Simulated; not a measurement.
# States layer by layer in Al₂S₂ under honeycomb GeS

The density of states of Al₂S₂ under honeycomb GeS, projected onto the atoms of each layer (PBE-D3(BJ), 18 × 18 k-points in the plane). Symbols along the top name the layers, the dashed line is the valence edge. The brightest or darkest 1 % of values share one colour.

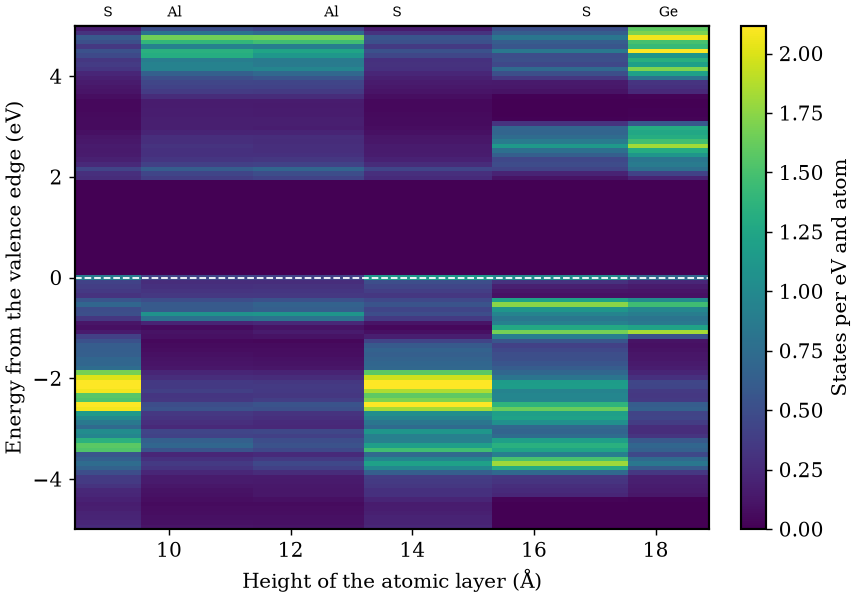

The lower sheet, Al₂S₂, has hardly any states from 0.0 to 2.0 eV, the upper one, honeycomb GeS, from 0.0 to 2.0 eV. One pair of edges nearly coincides, so the kind of alignment isn't certain. Only some of the empty bands were computed, so the map stops below the last of them and may lack states near its top. Both sheets share one cell in the plane, so at least one of them is strained.

Measured cost: 31 s on 4 threads of Arm Neoverse V1, shared host (SCF, bands and DOS, PBE-D3(BJ), Al2GeS3, 6 atoms, k-mesh 18×18×1, cutoff 420 eV).
